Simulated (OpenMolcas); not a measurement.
**triplet AlHCl2 at 6 levels**

We compute a comparison of 6 runs (UHF/STO-3G, U-r2SCAN/STO-3G, UB3LYP/STO-3G, UPBE0/STO-3G, USVWN5/STO-3G, ROMP2/STO-3G) of triplet AlHCl2. 

The calculation is run with OpenMolcas 26.06.

2 further runs of the same task are left out: 1 for a known fault of the program, 1 set aside as unsound or not needed.

**1. The system as given**

AlHCl2 has 4 atoms, charge 0, and is taken as a triplet. As SMILES of the parent species, `[H][Al]([Cl])[Cl]`. The shape comes from GFN2-xTB, which is rough for such elements, and wasn't checked as a minimum. That shape belongs to the parent species and isn't relaxed for this state.

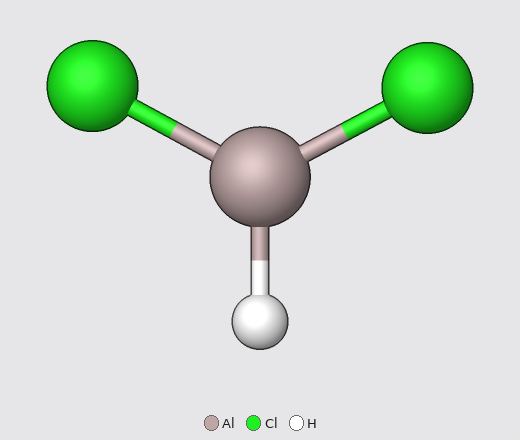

The structure, seen from a chosen angle (aluminium light grey, chlorine green, hydrogen white).

**2. The energy at UHF/STO-3G (run 1)**

Contents of test.input:

```
* AlCl2H Hartree-Fock
&GATEWAY
BasLib = $CurrDir
BasisSet
Al.STO-3G....
Al1 -0.047750 -0.080660 -0.000420 angstrom
End of Basis
BasisSet
Cl.STO-3G....
Cl2 1.971850 -0.182600 0.014280 angstrom
Cl3 -1.095680 1.649890 -0.015830 angstrom
End of Basis
BasisSet
H.STO-3G....
H4 -0.828410 -1.386630 0.001980 angstrom
End of Basis
&SEWARD
&SCF
UHF
Spin = 3
Thresholds = 1e-10 1e-07 1e-07 1e-05
PrOrbitals = 1 1
```

The basis set STO-3G is read from a file made from the Basis Set Exchange's data (not shown).

Run with:

```console
$ export MOLCAS_MEM=1860
$ pymolcas test.input > test.log
```

Standard output:

```text
--- Start Module: gateway ---
[...]
--- Stop Module: gateway /rc=_RC_ALL_IS_WELL_ ---
--- Start Module: seward ---
[...]
      Basis functions           28
--- Stop Module: seward /rc=_RC_ALL_IS_WELL_ ---
--- Start Module: scf ---
[...]
       Convergence after  25 Iterations
[...]
::    Total SCF energy                              -1148.6010195000
[...]
      Total spin, S                                     1.0025372886
[...]
      Total electronic charge=   48.000000
      Total            charge=   -0.000000
[...]
      Dipole Moment (debye):
      Origin of the operator (angstrom)=    0.2912    0.4875   -0.0006
                   X= -2.5470E+00               Y= -4.2649E+00               Z=  6.0164E-02           Total=  4.9679E+00
      Quadrupole Moment (debye*angstrom):
[...]
--- Stop Module: scf /rc=_RC_ALL_IS_WELL_ ---
[...]
```

Run time: 2.1 s. Hardware: 1 thread of Arm Neoverse V1, shared host; peak memory 0.37 GiB.

**3. A single-point energy at U-r2SCAN/STO-3G (run 2)**

Contents of test.input:

```
>>> EXPORT MOLCAS_PRINT=2

&GATEWAY
  BasLib=$CurrDir
  BasisSet
  Al.STO-3G....
  Al1 -0.047750 -0.080660 -0.000420 angstrom
  End of Basis
  BasisSet
  Cl.STO-3G....
  Cl2 1.971850 -0.182600 0.014280 angstrom
  Cl3 -1.095680 1.649890 -0.015830 angstrom
  End of Basis
  BasisSet
  H.STO-3G....
  H4 -0.828410 -1.386630 0.001980 angstrom
  End of Basis

&SEWARD
  GridInput
  Grid=UltraFine
  End of Grid

&SCF
  UHF
  Spin=3
  KSDFT=2
  1.0 MGGA_X_R2SCAN
  1.0 MGGA_C_R2SCAN
  Thresholds=1e-10 1e-07 1e-07 1e-05
  PrOrbitals=1 1
```

The basis set STO-3G is read from a file made from the Basis Set Exchange's data (not shown).

Run with:

```console
$ export MOLCAS_MEM=1860
$ pymolcas test.input > test.log
```

Standard output:

```text
--- Start Module: gateway ---
[...]
--- Stop Module: gateway /rc=_RC_ALL_IS_WELL_ ---
--- Start Module: seward ---
[...]
      Basis functions           28
--- Stop Module: seward /rc=_RC_ALL_IS_WELL_ ---
--- Start Module: scf ---
[...]
       Convergence after  30 Iterations
[...]
::    Total KS-DFT energy                           -1150.3118243545
[...]
      Total spin, S                                     1.0010380727
[...]
      Total electronic charge=   48.000000
      Total            charge=   -0.000000
[...]
      Dipole Moment (debye):
      Origin of the operator (angstrom)=    0.2912    0.4875   -0.0006
                   X= -8.2166E-01               Y= -1.3738E+00               Z=  9.0249E-03           Total=  1.6008E+00
      Quadrupole Moment (debye*angstrom):
[...]
--- Stop Module: scf /rc=_RC_ALL_IS_WELL_ ---
[...]
```

Run time: 15 s. Hardware: 1 thread of Arm Neoverse V1, shared host; peak memory 0.37 GiB.

Runs 3 to 5 aren't shown in full; the table further down has their settings and results.

**4. A single-point energy at ROMP2/STO-3G (run 6)**

Contents of test.input:

```
* AlCl2H ROMP2

&GATEWAY
  BasLib = $CurrDir
  BasisSet
  Al.STO-3G....
  Al1 -0.047750 -0.080660 -0.000420 angstrom
  End of Basis
  BasisSet
  Cl.STO-3G....
  Cl2 1.971850 -0.182600 0.014280 angstrom
  Cl3 -1.095680 1.649890 -0.015830 angstrom
  End of Basis
  BasisSet
  H.STO-3G....
  H4 -0.828410 -1.386630 0.001980 angstrom
  End of Basis

&SEWARD

&SCF
  UHF
  Spin = 3
  Thresholds = 1e-10 1e-07 1e-07 1e-05
  PrOrbitals = 1 1

&RASSCF
  FileOrb = $Project.UnaOrb
  Spin = 3
  Nactel = 2 0 0
  Inactive = 23
  Ras2 = 2
  OutOrbitals = Canonical
  OrbListing = Nothing

&CASPT2
  IPEA = 0.0
  Frozen = 15
```

The basis set STO-3G is read from a file made from the Basis Set Exchange's data (not shown).

Run with:

```console
$ export MOLCAS_MEM=1860
$ pymolcas test.input > test.log
```

Standard output:

```text
--- Start Module: gateway ---
[...]
--- Stop Module: gateway /rc=_RC_ALL_IS_WELL_ ---
[...]
      Basis functions           28
[...]
       Convergence after  25 Iterations
[...]
::    Total SCF energy                              -1148.6010195000
[...]
      Total spin, S                                     1.0025372886
[...]
--- Start Module: rasscf ---
[...]
      Number of active orbitals                  2
[...]
      Spin quantum number                      1.0
[...]
      Active orbitals                            2
[...]
      Number of CSFs                             1
[...]
      Number of root(s) required                 1
[...]
      Convergence after 20 iterations
[...]
      printout of CI-coefficients larger than  0.05 for root  1
      energy=   -1148.599350
      conf/sym  11     Coeff  Weight
             1  uu   1.00000 1.00000
      Natural orbitals and occupation numbers for root  1
      sym 1:   1.000000   1.000000
      ************************************************************************************************************************
      *                                                    Final results                                                     *
[...]
::    RASSCF root number  1 Total energy:  -1148.59935013
[...]
      Total electronic charge=   48.000000
      Total            charge=   -0.000000
[...]
      Dipole Moment (debye):
      Origin of the operator (angstrom)=    0.2912    0.4875   -0.0006
                   X= -2.6342E+00               Y= -4.4119E+00               Z=  9.1288E-02           Total=  5.1393E+00
      Quadrupole Moment (debye*angstrom):
[...]
--- Stop Module: rasscf /rc=_RC_ALL_IS_WELL_ ---
[...]
      E2 (Variational):          -0.0300788705
      Total energy:           -1148.6294289986
[...]
      Reference weight:           0.97327
[...]
::    CASPT2 Root  1     Total energy:  -1148.62942900
[...]
```

Wall time 3.3 s (1 thread of Arm Neoverse V1, shared host); peak memory 0.37 GiB.

**5. Overview of the runs**

```
run            level  integration grid  frozen core orbitals   energy (Eh)  dipole moment (D)   ⟨S²⟩  wall time
  1       UHF/STO-3G                 –                     –  -1148.601019               4.97  2.008      2.1 s
  2  U-r2SCAN/STO-3G         UltraFine                     –  -1150.311824               1.60  2.003       15 s
  3    UB3LYP/STO-3G         UltraFine                     –  -1150.337848               1.59  2.003      8.4 s
  4     UPBE0/STO-3G         UltraFine                     –  -1149.964768               1.82  2.003      7.8 s
  5    USVWN5/STO-3G         UltraFine                     –  -1146.215415               1.56  2.001      8.1 s
  6     ROMP2/STO-3G                 –                    15  -1148.629429                  –      –      3.3 s
```

**6. Outcome**

| quantity | value |
| --- | --- |
| run 6: total energy | -1148.62943 Eh |

Over runs 1, 2, 3, 4, 5 the dipole moment (its size) runs from 1.56 D (USVWN5/STO-3G) to 4.97 D (UHF/STO-3G). Totals of different functionals can't be ranked against each other. In runs 1, 2, 3, 4, 5, 6 the basis is minimal, so the values are rough. All runs together took 45 s, the longest 15 s.
